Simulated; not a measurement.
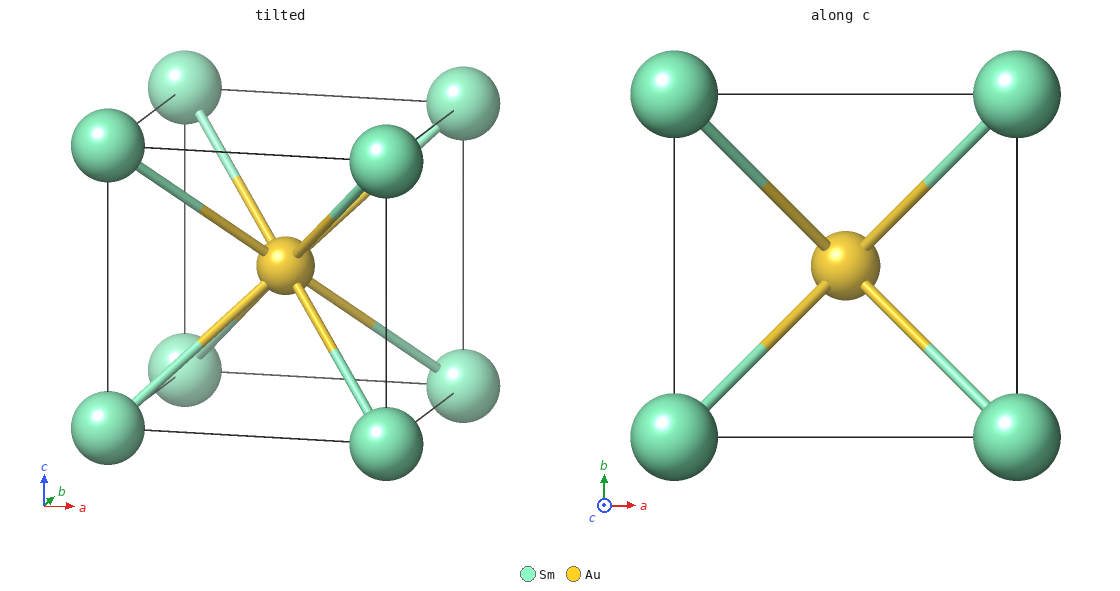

Structure drawing (ball-and-stick), viewed slightly off an axis and along the c axis. The lines enclose the conventional unit cell; boundary atoms appear with their images.

**Give the chemical formula.**

SmAu. The cell holds 1 Sm, 1 Au, counting shared atoms by their share.

**What space-group symmetry does the structure have?**

Pm-3m (No. 221), with Sm on 1a and Au on 1b.

**To which structure type does it belong?**

Caesium chloride (CsCl, B2) type.

**How is Au coordinated?**

Eight Sm in a cubic arrangement.

**In how many dimensions do the bonds extend?**

The bonds build a three-dimensional framework.

The model was built from a structure type known for this compound. Earlier steps of the study may have refined or changed the cell and positions. An electronic-structure calculation with the program was run on it.

The r2SCAN single point behind this (2 atoms in its input) took 12 min of wall time on 2 threads of Arm Neoverse V1, with a peak memory of 1.5 GiB. The host was shared with other jobs. The program was a development build.
